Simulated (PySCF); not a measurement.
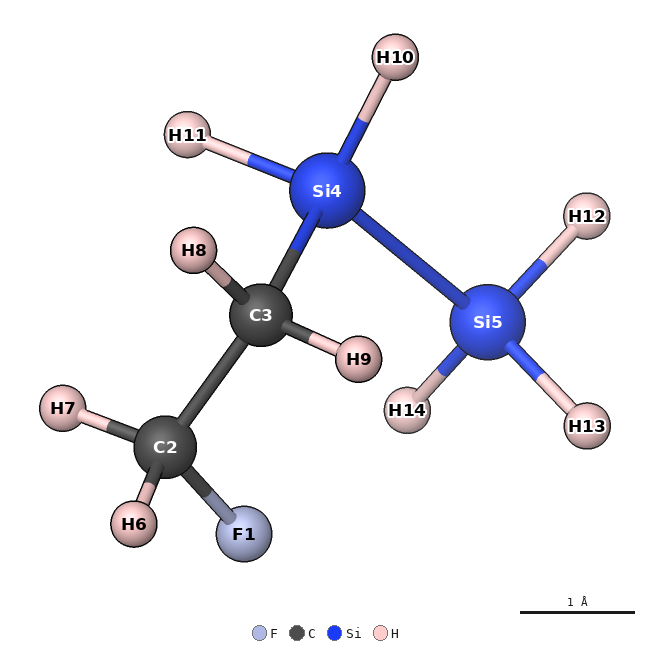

Computed geometry: GFN2-xTB optimisation. No frequency run is at hand to confirm it as a minimum.

Which atoms are bonded, and how long are the bonds?

```json
{"bond": "F1–C2", "length (Å)": "1.380", "order": "single"}
{"bond": "C2–C3", "length (Å)": "1.514", "order": "single"}
{"bond": "C2–H6", "length (Å)": "1.096", "order": "single"}
{"bond": "C2–H7", "length (Å)": "1.095", "order": "single"}
{"bond": "C3–Si4", "length (Å)": "1.917", "order": "single"}
{"bond": "C3–H8", "length (Å)": "1.089", "order": "single"}
{"bond": "C3–H9", "length (Å)": "1.091", "order": "single"}
{"bond": "Si4–Si5", "length (Å)": "2.312", "order": "single"}
{"bond": "Si4–H10", "length (Å)": "1.471", "order": "single"}
{"bond": "Si4–H11", "length (Å)": "1.473", "order": "single"}
{"bond": "Si5–H12", "length (Å)": "1.468", "order": "single"}
{"bond": "Si5–H13", "length (Å)": "1.465", "order": "single"}
{"bond": "Si5–H14", "length (Å)": "1.463", "order": "single"}
```

The TDDFT PBE0/def2-SVPD run behind this (14 atoms in its input) took 24 s of wall time on one thread of Arm Neoverse V1, with a peak memory of 0.66 GiB. The host was shared, so the time is rough.
